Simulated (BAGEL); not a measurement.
**HF/6-31G(d) (density fitting with qzvpp-jkfit, spherical functions) run of SiH4O3 (SMILES O[SiH](O)O)**

What is the vertical electron affinity of SiH4O3 at HF/6-31G* (density fitting with qzvpp-jkfit, spherical functions)? 

Program for the calculation: BAGEL 1.2.2.

3 further runs of the same task are left out: 1 that didn't finish, 2 set aside as unsound or not needed.

## 1. The system as given

The species is SiH4O3 (8 atoms), meant as a singlet with charge 0. SMILES: `O[SiH](O)O`. The shape is that of a PBE0-D4/def2-TZVP optimisation. This is one conformer, not always the lowest.

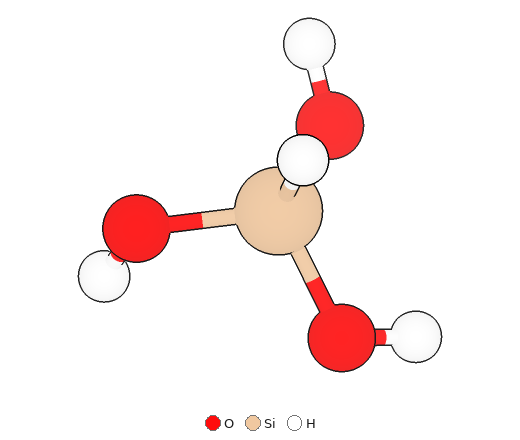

Viewed from a chosen angle; oxygen red, silicon light orange, hydrogen white.

## 2. The energy at HF/6-31G(d) (density fitting with qzvpp-jkfit, spherical functions)

input.json

```json
{ "bagel" : [

{
  "title" : "molecule",
  "basis" : "6-31gs.json",
  "df_basis" : "qzvpp-jkfit",
  "angstrom" : true,
  "geometry" : [
    { "atom" : "O", "xyz" : [       0.057900,       1.618800,      -0.225000 ] },
    { "atom" : "Si", "xyz" : [      -0.171600,       0.082600,       0.269200 ] },
    { "atom" : "O", "xyz" : [       1.169300,      -0.861100,       0.196500 ] },
    { "atom" : "O", "xyz" : [      -1.250800,      -0.639700,      -0.721300 ] },
    { "atom" : "H", "xyz" : [       0.176800,       1.769800,      -1.164500 ] },
    { "atom" : "H", "xyz" : [      -0.642800,       0.209400,       1.662000 ] },
    { "atom" : "H", "xyz" : [       1.894900,      -0.655000,       0.786800 ] },
    { "atom" : "H", "xyz" : [      -1.141700,      -1.581700,      -0.859700 ] }
  ]
},

{
  "title" : "hf"
},

{
  "title" : "print",
  "file" : "orbitals.molden",
  "orbitals" : true
}

]}
```

The basis set 6-31G* is read from a file made from the Basis Set Exchange's data (not shown).

Started as:

```console
$ BAGEL_NUM_THREADS=1 BAGEL input.json > input.out
```

The log of the run:

```text
* using 1 threads per process

  ===============================================================
  ===============================================================

  *** Geometry ***

  { "atom" : "O", "xyz" : [      0.109415,      3.059089,     -0.425188 ] },
  { "atom" : "Si", "xyz" : [     -0.324277,      0.156091,      0.508714 ] },
  { "atom" : "O", "xyz" : [      2.209657,     -1.627243,      0.371331 ] },
  { "atom" : "O", "xyz" : [     -2.363669,     -1.208858,     -1.363059 ] },
  { "atom" : "H", "xyz" : [      0.334104,      3.344437,     -2.200586 ] },
  { "atom" : "H", "xyz" : [     -1.214716,      0.395709,      3.140725 ] },
  { "atom" : "H", "xyz" : [      3.580842,     -1.237771,      1.486837 ] },
  { "atom" : "H", "xyz" : [     -2.157500,     -2.988980,     -1.624598 ] },

  Number of auxiliary basis functions:      431

  Since a DF basis is specified, we compute 2- and 3-index integrals:
    o Being stored without compression. Storage requirement is 0.016 GB

  Number of basis functions:       68
  Number of electrons      :       42

    * METHOD: MOLECULE                             0.28

  *** RHF ***

  === Nuclear Repulsion ===
   189.2501223718

      * DIIS with orbital gradients will be used.

  === RHF iteration (6-31gs.json) ===
      0       -515.61288449          0.03202983           0.06
      1       -515.84227832          0.01917871           0.06
      2       -515.96305201          0.00140453           0.06
      3       -515.96398428          0.00017093           0.06
      4       -515.96400098          0.00003696           0.06
      5       -515.96400200          0.00001064           0.06
      6       -515.96400206          0.00000481           0.06
      7       -515.96400207          0.00000101           0.06
      8       -515.96400207          0.00000017           0.06
      9       -515.96400207          0.00000005           0.06
     10       -515.96400207          0.00000002           0.06
     11       -515.96400207          0.00000001           0.06
    * SCF iteration converged.

    * Permanent dipole moment:
           (   -0.613055,     0.395871,     0.037626) a.u.

    * METHOD: HF                                   0.84

    * METHOD: PRINT                                0.03

  ===============================================================
```

Wall time 1.3 s (1 thread of Arm Neoverse N1, shared host); peak memory 0.091 GiB.

## 3. The doublet anion at the same level

calc.json

```json
{ "bagel" : [

{
  "title" : "molecule",
  "basis" : "6-31gs.json",
  "df_basis" : "qzvpp-jkfit",
  "angstrom" : true,
  "geometry" : [
    { "atom" : "O", "xyz" : [       0.057900,       1.618800,      -0.225000 ] },
    { "atom" : "Si", "xyz" : [      -0.171600,       0.082600,       0.269200 ] },
    { "atom" : "O", "xyz" : [       1.169300,      -0.861100,       0.196500 ] },
    { "atom" : "O", "xyz" : [      -1.250800,      -0.639700,      -0.721300 ] },
    { "atom" : "H", "xyz" : [       0.176800,       1.769800,      -1.164500 ] },
    { "atom" : "H", "xyz" : [      -0.642800,       0.209400,       1.662000 ] },
    { "atom" : "H", "xyz" : [       1.894900,      -0.655000,       0.786800 ] },
    { "atom" : "H", "xyz" : [      -1.141700,      -1.581700,      -0.859700 ] }
  ]
},

{ "title" : "rohf", "charge" : -1, "nopen" : 1 },

{ "title" : "print", "file" : "orbitals.molden", "orbitals" : true }

]}
```

The basis set 6-31G* is read from a file made from the Basis Set Exchange's data (not shown).

Started as:

```console
$ BAGEL_NUM_THREADS=1 BAGEL calc.json > calc.out
```

The log of the run:

```text
* using 1 threads per process

  ===============================================================
  ===============================================================

  *** Geometry ***

  { "atom" : "O", "xyz" : [      0.109415,      3.059089,     -0.425188 ] },
  { "atom" : "Si", "xyz" : [     -0.324277,      0.156091,      0.508714 ] },
  { "atom" : "O", "xyz" : [      2.209657,     -1.627243,      0.371331 ] },
  { "atom" : "O", "xyz" : [     -2.363669,     -1.208858,     -1.363059 ] },
  { "atom" : "H", "xyz" : [      0.334104,      3.344437,     -2.200586 ] },
  { "atom" : "H", "xyz" : [     -1.214716,      0.395709,      3.140725 ] },
  { "atom" : "H", "xyz" : [      3.580842,     -1.237771,      1.486837 ] },
  { "atom" : "H", "xyz" : [     -2.157500,     -2.988980,     -1.624598 ] },

  Number of auxiliary basis functions:      431

  Since a DF basis is specified, we compute 2- and 3-index integrals:
    o Being stored without compression. Storage requirement is 0.016 GB

  Number of basis functions:       68
  Number of electrons      :       42

    * METHOD: MOLECULE                             0.29

  *** Open-shell HF ***

  === Nuclear Repulsion ===
   189.2501223718

      * DIIS with orbital gradients will be used.

  === ROHF iteration (6-31gs.json) ===
      0       -515.35762864          0.06608624           0.12
      1       -515.61835969          0.04279648           0.12
      2       -515.71784553          0.02686991           0.12
      3       -515.78215922          0.00094737           0.12
      4       -515.78293602          0.00044866           0.12
      5       -515.78323987          0.00040870           0.12
      6       -515.78366982          0.00043071           0.12
      7       -515.78347587          0.00042429           0.12
      8       -515.78305637          0.00040632           0.12
      9       -515.78201388          0.00042383           0.12
     10       -515.78176372          0.00044152           0.12
     11       -515.78271959          0.00043101           0.12
     12       -515.78351015          0.00045513           0.12
     13       -515.78474866          0.00047090           0.12
     14       -515.78342542          0.00051782           0.12
     15       -515.78443613          0.00069512           0.12
     16       -515.78180909          0.00040735           0.12
     17       -515.78355348          0.00054783           0.12
     18       -515.78217734          0.00061211           0.12
     19       -515.78115554          0.00079502           0.12
     20       -515.78225093          0.00055654           0.12
     21       -515.78198616          0.00052446           0.12
     22       -515.78417191          0.00059340           0.12
     23       -515.78478239          0.00061651           0.12
     24       -515.78448041          0.00046573           0.12
     25       -515.78656655          0.00037919           0.12
     26       -515.78768680          0.00027862           0.12
     27       -515.78838893          0.00032617           0.12
     28       -515.78663179          0.00094816           0.12
     29       -515.78779808          0.00086890           0.12
     30       -515.78871834          0.00041545           0.12
     31       -515.78878805          0.00008079           0.12
     32       -515.78880302          0.00003175           0.12
     33       -515.78881055          0.00002818           0.12
     34       -515.78881300          0.00001957           0.12
     35       -515.78881472          0.00001418           0.12
     36       -515.78881603          0.00001186           0.12
     37       -515.78881696          0.00000698           0.12
     38       -515.78881752          0.00000289           0.12
     39       -515.78881787          0.00000150           0.12
     40       -515.78881775          0.00000068           0.12
     41       -515.78881776          0.00000043           0.12
     42       -515.78881775          0.00000020           0.12
     43       -515.78881774          0.00000010           0.13
     44       -515.78881774          0.00000005           0.12
     45       -515.78881775          0.00000002           0.12
     46       -515.78881775          0.00000001           0.12
     47       -515.78881775          0.00000001           0.12
    * SCF iteration converged.

    * S^2 (ROHF) is 0.7500

    * Permanent dipole moment:
           (    1.470461,     0.251787,     1.163484) a.u.

    * METHOD: ROHF                                 5.92

    * METHOD: PRINT                                0.02

  ===============================================================
```

It took 6.6 s on 1 thread of Arm Neoverse N1, shared host; peak memory 0.088 GiB.

## 4. What came out

Level: HF/6-31G* (density fitting with qzvpp-jkfit, spherical functions).

| quantity | value |
| --- | --- |
| singlet SiH4O3: total energy | -515.96400 Eh |
| singlet SiH4O3: dipole moment | 1.86 D |
| singlet SiH4O3: HOMO energy | -12.90 eV |
| singlet SiH4O3: LUMO energy | 5.07 eV |
| singlet SiH4O3: HOMO–LUMO gap | 17.98 eV |
| doublet anion: total energy | -515.78882 Eh |
| doublet anion: ⟨S²⟩ | 0.750 |
| vertical electron affinity (to the doublet anion) | -4.767 eV |

What this shows: The anion lies 4.77 eV (110 kcal/mol) above the neutral: the electron isn't bound at this level, and such a value depends on the basis. Without diffuse functions anions come out too high. Hartree–Fock misses the correlation that binds many anions.
